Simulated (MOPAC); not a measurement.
# C2H5FMg (SMILES C[CH2][Mg][F]): AM1

Aim: the vertical ionisation energy of C2H5FMg at AM1, from 2 runs. 

The results are computed with MOPAC 23.2.5.

8 further runs of the same task are left out: 8 set aside as unsound or not needed.

### Step 1. The molecule

C2H5FMg has 9 atoms, charge 0, and is taken as a singlet. SMILES: `C[CH2][Mg][F]`. The shape was relaxed beforehand at AM1.

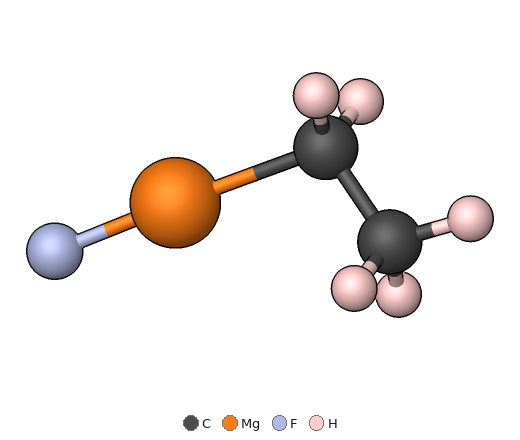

The structure, seen from a chosen angle (carbon dark grey, magnesium orange, fluorine light blue, hydrogen pink).

### Step 2. Vibrational wavenumbers at AM1

Input file c2h5fmg.mop:

```
AM1 FORCE THERMO THREADS=1 AUX(PRECISION=6)
C2H5FMg

C -0.352487 1 1.004743 1 -0.026438 1
C -0.098015 1 -0.288789 1 0.673023 1
Mg 0.837665 1 -1.580088 1 -0.747270 1
F 1.592334 1 -2.589139 1 -1.930640 1
H -1.028935 1 0.868977 1 -0.908482 1
H -0.846405 1 1.738233 1 0.662813 1
H 0.599851 1 1.472972 1 -0.383990 1
H 0.583020 1 -0.159464 1 1.543428 1
H -1.043169 1 -0.762361 1 1.020231 1
```

Launch:

```console
$ mopac c2h5fmg.mop
```

c2h5fmg.out:

```text
MOPAC v23.2.5
AM1 CALCULATION RESULTS
[...]
           Empirical Formula: C2 H5 Mg F  =     9 atoms
      MOLECULAR POINT GROUP   :   Cs
[...]
 DIPOLE           X         Y         Z       TOTAL
 POINT-CHG.    -0.403    -2.039     0.000     2.078
 HYBRID         0.205     1.022     0.000     1.042
 SUM           -0.198    -1.017     0.000     1.036
          GRADIENT NORM =   0.00936
[...]
          ZERO POINT ENERGY      41.463 KCAL/MOL
[...]
 FREQUENCY            70.94         C 1 -- C 2         +22.8% (751.4%)      0.0%
[...]
 FREQUENCY            90.70         C 1 -- H 6         +27.9% (450.5%)      0.0%
[...]
 FREQUENCY          3031.42         C 1 -- H 5         +40.1% ( 65.7%)     97.6%
[...]
 FREQUENCY          3064.44         C 2 -- H 8         +40.6% ( 65.7%)     97.4%
[...]
 FREQUENCY          3116.64         C 2 -- H 9         +39.1% ( 61.4%)     97.4%
[...]
 FREQUENCY          3135.38         C 1 -- H 7         +28.4% ( 51.6%)     96.7%
[...]
   TEMP. (K)   PARTITION FUNCTION   H.O.F.    ENTHALPY  HEAT CAPACITY ENTROPY
                                   KCAL/MOL   CAL/MOLE    CAL/K/MOL  CAL/K/MOL
 298.00  VIB.     0.3894D+02                  2120.1834    12.3982    14.3917
         ROT.     0.8170D+05                   888.2803     2.9808    25.4578
         INT.     0.3181D+07                  3008.4637    15.3790    39.8494
         TRA.     0.5951D+27                  1480.4672     4.9680    38.7516
         TOT.                      -84.056    4488.9309    20.3470    78.6010
 200.00  VIB.     0.1125D+02                  1071.6980     9.0976    10.1688
         ROT.     0.4492D+05                   596.1613     2.9808    24.2691
[...]
           FORCE CONSTANT IN CARTESIAN COORDINATES (Millidynes/A)
    ATOM   CHEMICAL       X               Y               Z
   NUMBER   SYMBOL  FORCE CONSTANT  FORCE CONSTANT  FORCE CONSTANT
      1       C        8.870224        7.610064        7.970954
      2       C        8.159730        5.190334        7.452730
      3      Mg        0.674141        5.753157        0.249594
      4       F        0.308912        3.802980        0.036316
      5       H        1.401456        1.608101        3.667887
      6       H        1.334740        4.639056        0.651922
      7       H        1.401549        1.608380        3.667515
      8       H        1.397981        1.380394        3.746516
      9       H        1.398077        1.380673        3.746141
[...]
 * JOB ENDED NORMALLY *
[...]
```

Run time: 0.1 s. Hardware: 1 thread of Arm Neoverse N1, shared host.

### Step 3. The doublet cation: the energy at AM1

Input file job.mop:

```
AM1 DISP UHF CHARGE=1 1SCF THREADS=1 AUX(PRECISION=6)
C2H5FMg, AM1

C     -0.352487 1     1.004743 1    -0.026438 1
C     -0.098015 1    -0.288789 1     0.673023 1
Mg     0.837665 1    -1.580088 1    -0.747270 1
F      1.592334 1    -2.589139 1    -1.930640 1
H     -1.028935 1     0.868977 1    -0.908482 1
H     -0.846405 1     1.738233 1     0.662813 1
H      0.599851 1     1.472972 1    -0.383990 1
H      0.583020 1    -0.159464 1     1.543428 1
H     -1.043169 1    -0.762361 1     1.020231 1
```

Launch:

```console
$ mopac job.mop
```

job.out, cut to the lines that bear on the results:

```text
MOPAC v23.2.5
AM1 CALCULATION RESULTS
[...]
           Empirical Formula: C2 H5 Mg F  =     9 atoms
      MOLECULAR POINT GROUP   :   Cs
[...]
     SCF FIELD WAS ACHIEVED
[...]
                              SUM =        115.17068 KCAL/MOL = FINAL HEAT OF FORMATION
          TOTAL ENERGY            =       -827.02005 EV
          ELECTRONIC ENERGY       =      -1836.22440 EV
          CORE-CORE REPULSION     =       1009.20435 EV
          COSMO AREA              =        112.56 SQUARE ANGSTROMS
          COSMO VOLUME            =         94.54 CUBIC ANGSTROMS
          IONIZATION POTENTIAL    =         16.526263 EV
          ALPHA SOMO LUMO (EV)    =        -16.526 -5.717
          BETA  SOMO LUMO (EV)    =        -16.786 -8.209
          NO. OF ALPHA ELECTRONS  =         11
          NO. OF BETA  ELECTRONS  =         10
          MOLECULAR WEIGHT        =         72.3649         POINT GROUP:  Cs
[...]
              NET ATOMIC CHARGES AND DIPOLE CONTRIBUTIONS
  ATOM NO.   TYPE          CHARGE      No. of ELECS.   s-Pop       p-Pop
    1          C          -0.254943        4.2549     1.22760     3.02734
    2          C          -0.243679        4.2437     1.28250     2.96118
    3         Mg           1.113879        0.8861     0.28277     0.60335
    4          F          -0.427096        7.4271     1.86679     5.56031
    5          H           0.131745        0.8683     0.86826
    6          H           0.201444        0.7986     0.79856
    7          H           0.131732        0.8683     0.86827
    8          H           0.173456        0.8265     0.82654
    9          H           0.173463        0.8265     0.82654
 DIPOLE           X         Y         Z       TOTAL
 POINT-CHG.    -2.597     3.393     4.162     5.964
 HYBRID        -0.281     0.304     0.523     0.667
 SUM           -2.877     3.697     4.685     6.625
[...]
                    (S**2)  =    0.755410
[...]
 * JOB ENDED NORMALLY *
[...]
```

It took 0.04 s on 1 thread of Arm Neoverse N1, shared host.

### Step 4. Summary of results

Level: AM1.

```
                                          quantity           value
                     run 2, AM1: heat of formation  -84.1 kcal/mol
            run 2, AM1: lowest harmonic wavenumber         71 cm⁻¹
           run 2, AM1: highest harmonic wavenumber       3135 cm⁻¹
                     run 2, AM1: zero-point energy    173.5 kJ/mol
                      doublet cation: total energy    -30.39243 Eh
        doublet cation: HOMO energy (over α and β)       -16.53 eV
        doublet cation: LUMO energy (over α and β)        -8.21 eV
                 doublet cation: heat of formation  115.2 kcal/mol
                              doublet cation: ⟨S²⟩           0.755
vertical ionisation energy (to the doublet cation)        8.639 eV
```

In words: Removing an electron at fixed nuclei costs 8.64 eV (199 kcal/mol). All 21 modes (run 2, AM1) are real, so the shape is a minimum at this level.
